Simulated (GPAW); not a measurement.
# Eigenchannels: Al chain with a Na atom on top of one atom

The transmission of an Al chain with a Na atom on top of one atom is taken apart here into eigenchannels, independent ways through the junction (PBE in GPAW, DZP basis). They are numbered by size at each energy, so that one number can stand for different waves at different energies. The atoms stand where they were built, without relaxation. Both spins are treated alike.

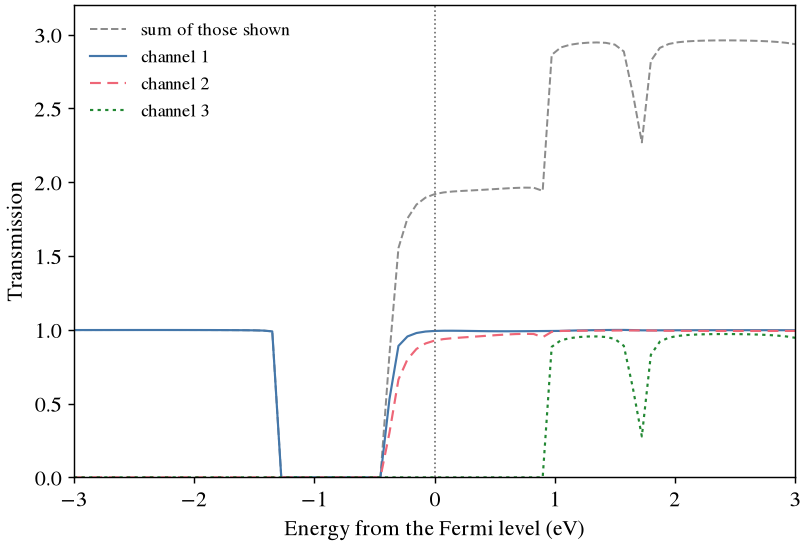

At the Fermi level channel 1, channel 2 and channel 3 pass 0.99, 0.93 and 0.00 of an electron wave for each spin. In this window channel 2 passes more than a tenth only from −0.38 eV on. The leads are straight, evenly spaced chains, which a free chain of such atoms needn't be.

Unless a measurement is named, the values are calculated.

The run (GPAW, transmission, PBE, LCAO, NaAl13, 14 atoms, k-mesh 1×1×3, basis dzp, transverse mesh 1×1) took 90 s on 1 thread of Intel Xeon Platinum 8259CL at 2.50GHz (Skylake/Cascade Lake), shared host.
